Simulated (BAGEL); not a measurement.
# HF/6-31G(d) (density fitting with qzvpp-jkfit, spherical functions) run of GeN2H4 (Ge(NH2)2)

Aim: the vertical electron affinity of GeN2H4 (Ge(NH2)2) at HF/6-31G* (density fitting with qzvpp-jkfit, spherical functions), from 2 runs. 

The results are computed with BAGEL 1.2.2.

3 further runs of the same task are left out: 2 that didn't finish, 1 set aside as unsound or not needed.

## (1) The molecule

GeN2H4 has 7 atoms, charge 0, and is taken as a singlet. As SMILES, `[NH2][Ge][NH2]`. Geometry: a GFN2-xTB relaxation, a rough one for these elements and not checked as a minimum. This is one conformer, not always the lowest.

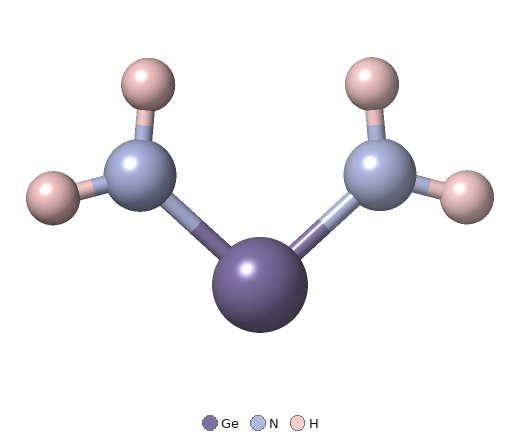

Viewed from a chosen angle; germanium purple, nitrogen light blue, hydrogen pink.

## (2) A single-point energy at HF/6-31G(d) (density fitting with qzvpp-jkfit, spherical functions)

Contents of hf.json:

```json
{ "bagel": [

{
  "title": "molecule",
  "basis": "6-31gs.json",
  "df_basis": "qzvpp-jkfit",
  "angstrom": true,
  "geometry": [
    { "atom": "Ge", "xyz": [    0.011100,    0.902150,   -0.880780 ] },
    { "atom": "N", "xyz": [    1.347820,    0.013360,   -0.027710 ] },
    { "atom": "H", "xyz": [    2.324540,    0.176600,   -0.209190 ] },
    { "atom": "H", "xyz": [    1.247570,   -0.703560,    0.674230 ] },
    { "atom": "N", "xyz": [   -1.346530,    0.044530,   -0.028580 ] },
    { "atom": "H", "xyz": [   -2.318960,    0.243090,   -0.200210 ] },
    { "atom": "H", "xyz": [   -1.265540,   -0.676170,    0.672240 ] }
  ]
},
{
  "title": "hf"
},
{
  "title": "print",
  "file": "orbitals.molden",
  "orbitals": true
}

]}
```

The basis set 6-31G* is read from a file made from the Basis Set Exchange's data (not shown).

On the command line:

```
$ BAGEL_NUM_THREADS=1 BAGEL hf.json > hf.out
```

What it wrote:

```text
* using 1 threads per process

  ===============================================================
  ===============================================================

  *** Geometry ***

  { "atom" : "Ge", "xyz" : [      0.020976,      1.704816,     -1.664433 ] },
  { "atom" : "N", "xyz" : [      2.547011,      0.025247,     -0.052364 ] },
  { "atom" : "H", "xyz" : [      4.392744,      0.333726,     -0.395312 ] },
  { "atom" : "H", "xyz" : [      2.357566,     -1.329536,      1.274110 ] },
  { "atom" : "N", "xyz" : [     -2.544573,      0.084150,     -0.054008 ] },
  { "atom" : "H", "xyz" : [     -4.382199,      0.459374,     -0.378342 ] },
  { "atom" : "H", "xyz" : [     -2.391524,     -1.277776,      1.270349 ] },

  Number of auxiliary basis functions:      492

  Since a DF basis is specified, we compute 2- and 3-index integrals:
    o Being stored without compression. Storage requirement is 0.018 GB

  Number of basis functions:       68
  Number of electrons      :       50

    * METHOD: MOLECULE                             0.24

  *** RHF ***

  === Nuclear Repulsion ===
   187.3692713403

      * DIIS with orbital gradients will be used.

  === RHF iteration (6-31gs.json) ===
      0      -2186.02373398          0.02779945           0.07
      1      -2186.20066655          0.01840432           0.07
      2      -2186.31278257          0.00154660           0.07
      3      -2186.31438559          0.00048155           0.07
      4      -2186.31447986          0.00013673           0.07
      5      -2186.31449488          0.00003928           0.07
      6      -2186.31449674          0.00001208           0.07
      7      -2186.31449695          0.00000313           0.07
      8      -2186.31449696          0.00000110           0.07
      9      -2186.31449696          0.00000045           0.07
     10      -2186.31449696          0.00000012           0.06
     11      -2186.31449696          0.00000005           0.07
     12      -2186.31449696          0.00000001           0.07
    * SCF iteration converged.

    * Permanent dipole moment:
           (    0.005918,     0.485474,    -0.473364) a.u.

    * METHOD: HF                                   1.06

    * METHOD: PRINT                                0.01

  ===============================================================
```

Wall time 1.5 s (1 thread of Arm Neoverse V2, shared host); peak memory 0.1 GiB.

## (3) The doublet anion, same level

Edit hf.json of step 2 so:

```diff
@@ -6,3 +6,3 @@
   "df_basis": "qzvpp-jkfit",
-  "angstrom": true,
+  "angstrom": "true",
   "geometry": [
@@ -18,3 +18,5 @@
 {
-  "title": "hf"
+  "title": "uhf",
+  "charge": -1,
+  "nopen": 1
 },
@@ -23,3 +25,3 @@
   "file": "orbitals.molden",
-  "orbitals": true
+  "orbitals": "true"
 }
```

The basis set 6-31G* is read from a file made from the Basis Set Exchange's data (not shown).

On the command line:

```
$ BAGEL_NUM_THREADS=1 BAGEL hf.json > hf.out
```

What it wrote:

```text
* using 1 threads per process

  ===============================================================
  ===============================================================

  *** Geometry ***

  { "atom" : "Ge", "xyz" : [      0.020976,      1.704816,     -1.664433 ] },
  { "atom" : "N", "xyz" : [      2.547011,      0.025247,     -0.052364 ] },
  { "atom" : "H", "xyz" : [      4.392744,      0.333726,     -0.395312 ] },
  { "atom" : "H", "xyz" : [      2.357566,     -1.329536,      1.274110 ] },
  { "atom" : "N", "xyz" : [     -2.544573,      0.084150,     -0.054008 ] },
  { "atom" : "H", "xyz" : [     -4.382199,      0.459374,     -0.378342 ] },
  { "atom" : "H", "xyz" : [     -2.391524,     -1.277776,      1.270349 ] },

  Number of auxiliary basis functions:      492

  Since a DF basis is specified, we compute 2- and 3-index integrals:
    o Being stored without compression. Storage requirement is 0.018 GB

  Number of basis functions:       68
  Number of electrons      :       50

    * METHOD: MOLECULE                             0.24

  *** Open-shell HF ***

  === Nuclear Repulsion ===
   187.3692713403

      * DIIS with orbital gradients will be used.

  === UHF iteration (6-31gs.json) ===
      0      -2185.89421066          0.05967140           0.14
      1      -2186.11692530          0.03687014           0.14
      2      -2186.19485336          0.02264816           0.14
      3      -2186.24041071          0.00098536           0.13
      4      -2186.24075294          0.00030163           0.13
      5      -2186.24078070          0.00009860           0.13
      6      -2186.24079115          0.00003329           0.13
      7      -2186.24079371          0.00001074           0.13
      8      -2186.24079442          0.00000272           0.13
      9      -2186.24079455          0.00000176           0.13
     10      -2186.24079460          0.00000069           0.13
     11      -2186.24079463          0.00000047           0.14
     12      -2186.24079464          0.00000025           0.14
     13      -2186.24079464          0.00000010           0.14
     14      -2186.24079464          0.00000005           0.14
     15      -2186.24079464          0.00000002           0.14
     16      -2186.24079464          0.00000001           0.14
     17      -2186.24079464          0.00000001           0.14
    * SCF iteration converged.

    * S^2 (UHF) is 0.7648

    * Permanent dipole moment:
           (    0.010862,     0.920590,    -0.898476) a.u.

    * METHOD: UHF                                  2.65

    * METHOD: PRINT                                0.01

  ===============================================================
```

Run time: 3.3 s. Hardware: 1 thread of Arm Neoverse V2, shared host; peak memory 0.1 GiB.

## (4) Outcome

At HF/6-31G* (density fitting with qzvpp-jkfit, spherical functions):

| quantity | value |
| --- | --- |
| singlet GeN2H4: total energy | -2186.31450 Eh |
| singlet GeN2H4: dipole moment | 1.72 D |
| singlet GeN2H4: HOMO energy | -9.19 eV |
| singlet GeN2H4: LUMO energy | 2.55 eV |
| singlet GeN2H4: HOMO–LUMO gap | 11.74 eV |
| doublet anion: total energy | -2186.24079 Eh |
| doublet anion: ⟨S²⟩ | 0.765 |
| vertical electron affinity (to the doublet anion) | -2.006 eV |

The anion lies 2.01 eV (194 kJ/mol) above the neutral: the electron isn't bound at this level, and such a value depends on the basis. Without diffuse functions anions come out too high. Hartree–Fock misses the correlation that binds many anions.
